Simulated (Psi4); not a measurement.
# CH2NOSn (SMILES O=C=[N][SnH2]) at UB3LYP/def2-SVP (core potential)

What is the vertical doublet–quartet gap of CH2NOSn at UB3LYP/def2-SVP (core potential)? 

The calculation is run with Psi4 1.11.

### Step 1. Starting point

CH2NOSn has 6 atoms, charge 0, and is taken as a doublet. As SMILES, `O=C=[N][SnH2]`. The coordinates come from a PBE0-D4/def2-TZVP relaxation.

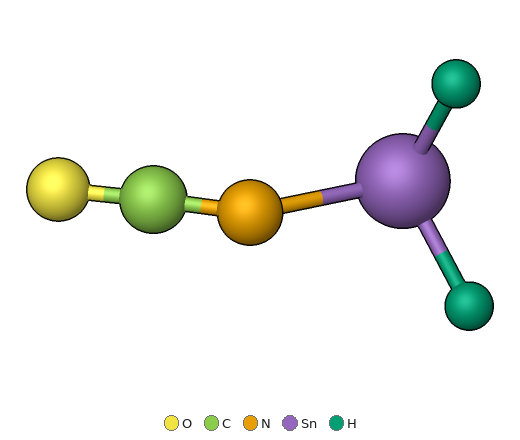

The structure, seen from a chosen angle (oxygen yellow, carbon green, nitrogen amber, tin purple, hydrogen teal).

### Step 2. Energy and gradient at UB3LYP/def2-SVP (core potential)

Input file run.py:

```python
import psi4

psi4.set_memory(2200000000)
psi4.set_num_threads(1)
psi4.core.set_output_file('run.log', False)

m = psi4.geometry("""
0 2
O      2.96743693    -4.02473870     2.31944985
C      2.02087312    -2.27012799     1.36948452
N      1.15008732    -0.41063749     0.40761393
Sn    -2.01917236     0.99475183    -1.22756609
H     -0.89686402     2.45494321    -3.90625287
H     -3.14280352     3.13505564     0.94977635
units bohr
symmetry c1
no_reorient
no_com
""")

psi4.set_options({
    'basis': 'def2-SVP',
    'reference': 'uks',
    'puream': True,
    'e_convergence': 1e-09,
    'd_convergence': 1e-08,
    'scf_type': 'pk',
    'dft_radial_points': 99,
    'dft_spherical_points': 590,
    'maxiter': 100,
})

result, w = psi4.gradient("b3lyp", molecule=m, return_wfn=True)
print('gradient / Eh bohr^-1')
print(result.np.round(6))
print(f'energy = {w.energy():.10f} Eh')
```

The run is started by

```console
$ python run.py
```

run.log, cut to the lines that bear on the results:

```text
[...]
    !!!  WARNING: ECP capability is in beta. Please check occupations closely.  !!!
[...]
  Running in c1 symmetry.
[...]
  Nuclear repulsion =  157.383907045319347
[...]
  Multiplicity = 2
[...]
  Nalpha       = 23
  Nbeta        = 22
[...]
    Number of basis functions: 78
[...]
   @UKS iter   1:  -383.21079744575161   -1.32791e+00   1.03691e-02 DIIS/ADIIS
[...]
   @UKS iter  15:  -383.49847390151518   -2.21689e-12   3.94307e-09 DIIS
[...]
   @S^2 Observed:                7.517165138E-01
[...]
    Orbital Energies [Eh]
    ---------------------
    Alpha Occupied:
       1A    -19.169964     2A    -14.336108     3A    -10.311518
       4A     -5.127481     5A     -3.470464     6A     -3.468339
       7A     -3.465044     8A     -1.084629     9A     -1.058352
      10A     -1.051607    11A     -1.051161    12A     -1.047924
      13A     -1.047388    14A     -0.910153    15A     -0.572744
      16A     -0.492076    17A     -0.456884    18A     -0.454194
      19A     -0.426938    20A     -0.359457    21A     -0.316715
      22A     -0.290418    23A     -0.231622
    Alpha Virtual:
      24A     -0.024115    25A      0.016562    26A      0.022028
[...]
  @UKS Final Energy:  -383.49847390151518
   => Energetics <=
    Nuclear Repulsion Energy =            157.3839070453193472
    One-Electron Energy =                -918.7621604413360501
    Two-Electron Energy =                 410.0851429688815415
    DFT Exchange-Correlation Energy =     -32.2053634743800288
    Empirical Dispersion Energy =           0.0000000000000000
    VV10 Nonlocal Energy =                  0.0000000000000000
    Total Energy =                       -383.4984739015151831
[...]
 Multipole Moments:
 ------------------------------------------------------------------------------------
     Multipole            Electronic (a.u.)      Nuclear  (a.u.)        Total (a.u.)
 ------------------------------------------------------------------------------------
 L = 1.  Multiply by 2.5417464519 to convert [e a0] to [Debye]
 Dipole X            :          3.5649035           -4.5461141           -0.9812105
 Dipole Y            :         21.7537772          -21.2186009            0.5351763
 Dipole Z            :         -0.2247222           -0.3371271           -0.5618493
 Magnitude           :                                                    1.2509446
[...]
  -Total Gradient:
     Atom            X                  Y                   Z
    ------   -----------------  -----------------  -----------------
       1       -0.005618739813     0.010618043919    -0.005704631066
       2       -0.004079743087     0.003975600793    -0.002905970705
       3       -0.000834497203    -0.008280157692     0.002594731959
       4        0.010467776749    -0.000452301391     0.005240413820
       5       -0.001414497639    -0.002480087170     0.003539685066
       6        0.001471393980    -0.003378644996    -0.002764369410
[...]
```

On the terminal:

```text
gradient / Eh bohr^-1
[[-0.005619  0.010618 -0.005705]
 [-0.00408   0.003976 -0.002906]
 [-0.000834 -0.00828   0.002595]
 [ 0.010468 -0.000452  0.00524 ]
 [-0.001414 -0.00248   0.00354 ]
 [ 0.001471 -0.003379 -0.002764]]
energy = -383.4984739015 Eh
```

Run time: 21 s. Hardware: 1 thread of Intel Xeon Platinum 8488C (Sapphire Rapids), shared host; peak memory 0.88 GiB.

### Step 3. The quartet, same level

Input file ch2nosn.json:

```json
{
  "schema_name": "qcschema_input",
  "schema_version": 1,
  "molecule": {
    "schema_name": "qcschema_molecule",
    "schema_version": 2,
    "symbols": ["O", "C", "N", "Sn", "H", "H"],
    "geometry": [2.96743693, -4.0247387, 2.31944985, 2.02087312, -2.27012799, 1.36948452, 1.15008732, -0.41063749, 0.40761393, -2.01917236, 0.99475183, -1.22756609, -0.89686402, 2.45494321, -3.90625287, -3.14280352, 3.13505564, 0.94977635],
    "molecular_charge": 0,
    "molecular_multiplicity": 4,
    "fix_symmetry": "c1",
    "fix_com": true,
    "fix_orientation": true
  },
  "driver": "gradient",
  "model": {
    "method": "b3lyp",
    "basis": "def2-SVP"
  },
  "keywords": {
    "reference": "uks",
    "puream": true,
    "e_convergence": 1e-09,
    "d_convergence": 1e-08,
    "scf_type": "pk",
    "dft_radial_points": 99,
    "dft_spherical_points": 590,
    "maxiter": 100,
    "scf_properties": ["LOWDIN_CHARGES", "WIBERG_LOWDIN_INDICES", "MAYER_INDICES"]
  }
}
```

The run is started by

```console
$ psi4 --qcschema ch2nosn.json -n 1 --memory 2200MB
```

stdout, cut to the lines that bear on the results:

```text
[...]
    !!!  WARNING: ECP capability is in beta. Please check occupations closely.  !!!
[...]
  Running in c1 symmetry.
[...]
  Nuclear repulsion =  157.383907045319347
[...]
  Multiplicity = 4
[...]
  Nalpha       = 24
  Nbeta        = 21
[...]
    Number of basis functions: 78
[...]
   @UKS iter   1:  -382.89030033912451   -1.00741e+00   1.09165e-02 DIIS/ADIIS
[...]
   @UKS iter  22:  -383.27702892996166   -1.62572e-11   9.35467e-09 DIIS
[...]
   @S^2 Observed:                3.762395755E+00
[...]
  @UKS Final Energy:  -383.27702892996166
   => Energetics <=
    Nuclear Repulsion Energy =            157.3839070453193472
    One-Electron Energy =                -917.7746841834863289
    Two-Electron Energy =                 409.2678146127055356
    DFT Exchange-Correlation Energy =     -32.1540664045001989
    Empirical Dispersion Energy =           0.0000000000000000
    VV10 Nonlocal Energy =                  0.0000000000000000
    Total Energy =                       -383.2770289299616593
[...]
 Multipole Moments:
 ------------------------------------------------------------------------------------
     Multipole            Electronic (a.u.)      Nuclear  (a.u.)        Total (a.u.)
 ------------------------------------------------------------------------------------
 L = 1.  Multiply by 2.5417464519 to convert [e a0] to [Debye]
 Dipole X            :          4.9755270           -4.5461141            0.4294129
 Dipole Y            :         21.0186565          -21.2186009           -0.1999443
 Dipole Z            :          0.5862965           -0.3371271            0.2491694
 Magnitude           :                                                    0.5352183
[...]
  -Total Gradient:
     Atom            X                  Y                   Z
    ------   -----------------  -----------------  -----------------
       1        0.004538851029     0.033739242245    -0.012849340795
       2       -0.047809233907     0.017951386829    -0.017921918829
       3       -0.035499195434    -0.025092361354    -0.006779869499
       4        0.090688489093    -0.014135639286     0.041299783834
       5       -0.009191067000    -0.005040222664     0.002814781266
       6       -0.002736091061    -0.007419161334    -0.006562825286
[...]
```

The result, in JSON:

```text
{
 "driver": "gradient",
 "model": {
  "method": "b3lyp",
  "basis": "def2-SVP"
 },
 "success": true,
 "return_result": [0.00453885102857865, 0.03373924224511948, -0.012849340794988062, -0.04780923390700351, 0.017951386829172224, -0.017921918829118023, -0.03549919543406996, -0.02509236135441978, -0.006779869499337149, 0.09068848909292132, -0.014135639286097068, 0.04129978383416488, -0.009191067000031496, -0.005040222664067999, 0.0028147812664388455, -0.0027360910609526834, -0.007419161334382085, -0.006562825285987117],
 "properties": {
  "calcinfo_nbasis": 78,
  "calcinfo_nmo": 78,
  "calcinfo_nalpha": 24,
  "calcinfo_nbeta": 21,
  "calcinfo_natom": 6,
  "nuclear_repulsion_energy": 157.38390704531935,
  "return_energy": -383.27702892996166,
  "return_gradient": [0.00453885102857865, 0.03373924224511948, -0.012849340794988062, -0.04780923390700351, 0.017951386829172224, -0.017921918829118023, -0.03549919543406996, -0.02509236135441978, -0.006779869499337149, 0.09068848909292132, -0.014135639286097068, 0.04129978383416488, -0.009191067000031496, -0.005040222664067999, 0.0028147812664388455, -0.0027360910609526834, -0.007419161334382085, -0.006562825285987117],
  "scf_one_electron_energy": -917.7746841834863,
  "scf_two_electron_energy": 409.26781461270554,
  "scf_xc_energy": -32.1540664045002,
  "scf_dipole_moment": [0.42941290370491725, -0.19994431728488848, 0.24916942757713223],
  "scf_total_energy": -383.27702892996166,
  "scf_total_gradient": [0.00453885102857865, 0.03373924224511948, -0.012849340794988062, -0.04780923390700351, 0.017951386829172224, -0.017921918829118023, -0.03549919543406996, -0.02509236135441978, -0.006779869499337149, 0.09068848909292132, -0.014135639286097068, 0.04129978383416488, -0.009191067000031496, -0.005040222664067999, 0.0028147812664388455, -0.0027360910609526834, -0.007419161334382085, -0.006562825285987117],
  "scf_iterations": 22
 }
}
```

Run time: 28 s. Hardware: 1 thread of Intel Xeon Platinum 8488C (Sapphire Rapids), shared host; peak memory 0.88 GiB.

### Step 4. Summary of results

Level: UB3LYP/def2-SVP (core potential).

```
                                        quantity          value
                           doublet: total energy  -383.49847 Eh
                          doublet: dipole moment         3.18 D
     doublet: HOMO energy (highest over α and β)       -6.30 eV
      doublet: LUMO energy (lowest over α and β)       -4.03 eV
                                   doublet: ⟨S²⟩          0.752
               doublet: largest force on an atom     0.684 eV/Å
                           quartet: total energy  -383.27703 Eh
                          quartet: dipole moment         1.36 D
     quartet: HOMO energy (highest over α and β)       -2.10 eV
                                   quartet: ⟨S²⟩          3.762
               quartet: largest force on an atom     5.175 eV/Å
vertical energy of the quartet above the doublet       6.026 eV
```

**Reading.** At this shape the quartet lies 6.03 eV (139 kcal/mol) above the doublet. The largest force (doublet) is 0.68 eV/Å: the shape isn't a stationary point for this species at this level.
